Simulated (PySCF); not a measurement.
# C$_{3}$H$_{6}$F$_{2}$O$_{2}$Si (SMILES O=C(CC(F)F)O[SiH3]): what the fields show

The calculation's input:

```
{"job": {"kind": "uv", "xc": "CAM-B3LYP", "basis": "def2-SVPD", "nstates": 8, "ntriplets": 3}, "charge": 0, "multiplicity": 1}
O      0.332295    -0.659103    -0.910321
C      0.195934    -0.232287     0.203885
C     -1.138553    -0.171878     0.927427
C     -2.284395    -0.038974    -0.063705
F     -2.405428     1.242450    -0.481886
F     -3.465046    -0.353174     0.522884
O      1.191024     0.213729     0.936333
Si     2.769710     0.261891     0.376054
H     -1.270092    -1.100630     1.488145
H     -1.144008     0.663542     1.629328
H     -2.156863    -0.677427    -0.950465
H      3.187738    -1.099666     0.067852
H      3.370163     0.814955     1.580090
H      2.816844     1.136100    -0.787739
```

Launched as:

```sh
OMP_NUM_THREADS=1 python probes_run.py task.json out
```

Geometry: GFN2-xTB.

These are results of CAM-B3LYP/def2-SVPD, SCF density, gas phase in PySCF 2.14.0, not measurements.

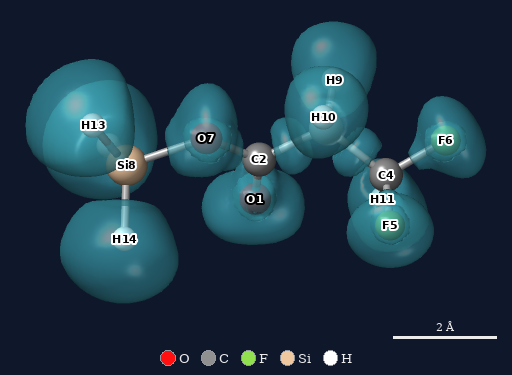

Figure 1. Isosurface of the electron localisation function at 0.75 (cyan), seen at a tilt. Only the valence region is drawn (cores and ρ < 0.01 e/Å³ removed).

> Identify the bonds, lone pairs and shells in this picture.

The ELF exceeds this value in two regions between bonded C–C atoms (shared pairs), six regions around hydrogen nuclei, two regions on F in which the atom's valence shell and bonds are merged and two regions on O in which the atom's valence shell and bonds are merged. Profiles from the grid: C–O (1.20 Å): the ELF peaks at about 0.85 between the atoms: a short, multiple covalent bond. C–F (1.35 Å): the ELF peaks at about 0.85 between the atoms (a shared but strongly polarised pair).

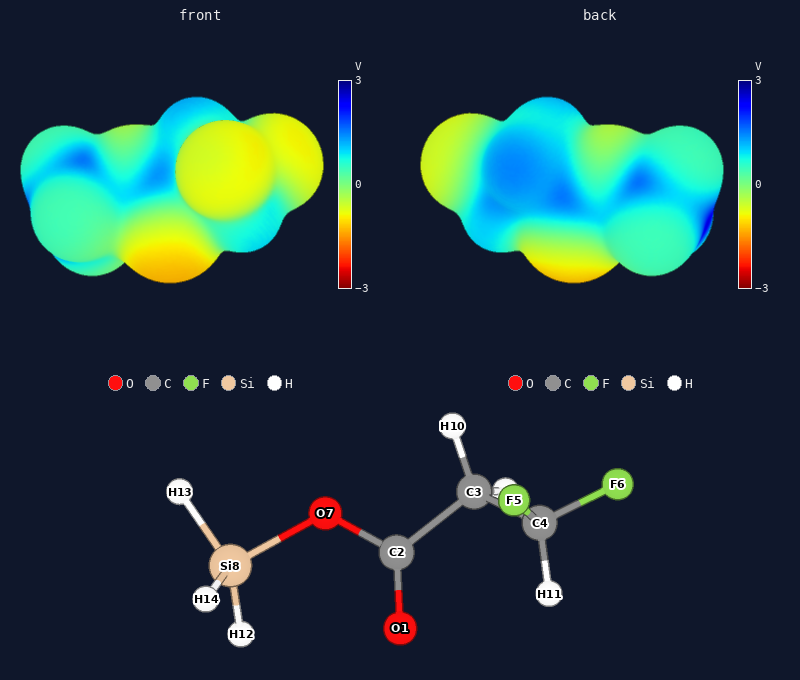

Figure 2. The electrostatic potential painted on the density surface at 0.002 e/bohr³, seen from the front and from behind; the colour scale runs from red (negative) to blue (positive). The bare structure is drawn below in the same view.

> Which sites attract a positive test charge, and which a negative one?

A positive charge is drawn to the negative regions and a negative charge to the positive ones. The most negative region (about −1.3 V, or −30 kcal/mol for a unit charge) lies over O1, the most positive (about +2.2 V, or +51 kcal/mol for a unit charge) over Si8. O1 is a likely acceptor of a hydrogen bond.

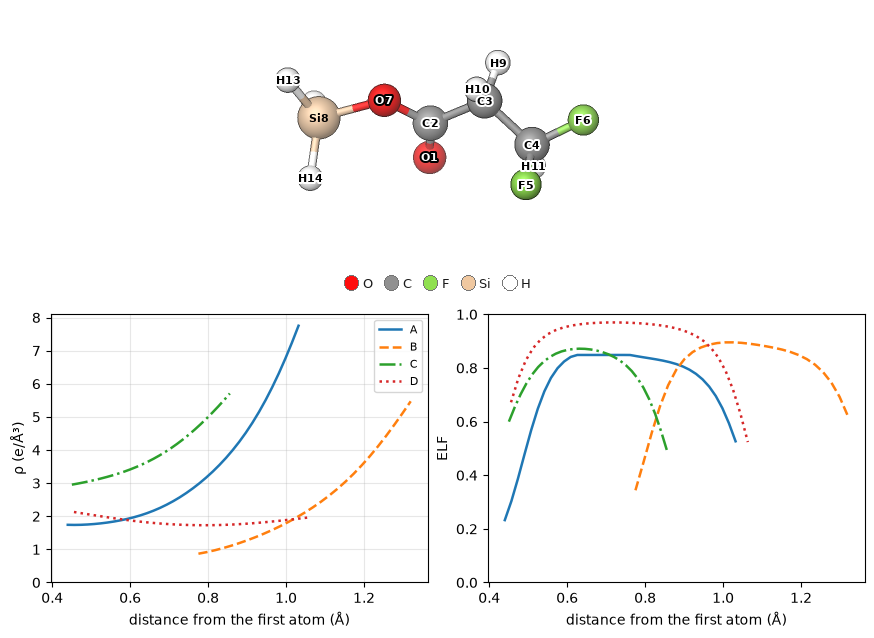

Figure 3. Total electron density and ELF along straight lines between neighbouring atoms. The curves leave out the atomic cores. The structure is drawn too.

> Which curve belongs to which contact (C–C, C–F, C–O and Si–O)? The first atom named is at distance zero.

Curve A: C–F (1.35 Å): the density is about 2.3 e/Å³ at the midpoint, with its minimum of 1.7 e/Å³ about 0.5 Å from C; the ELF peaks at about 0.85 between the atoms: a shared but strongly polarised pair. Curve B: Si–O (1.68 Å): ρ at the midpoint is about 1 e/Å³; the ELF peaks at about 0.90 between the atoms (a polar covalent bond). Curve C: C–O (1.20 Å): the density is about 3.4 e/Å³ at the midpoint; the ELF peaks at about 0.85 between the atoms (a multiple bond). Curve D: C–C (1.52 Å): ρ at the midpoint is about 1.7 e/Å³; the ELF peaks at about 0.95 between the atoms: a covalent bond.

The TDDFT CAM-B3LYP/def2-SVPD run behind this (14 atoms in its input) took 62 s on one thread of Intel Xeon Platinum 8259CL, with a peak memory of 1 GiB. The host was shared with other jobs.
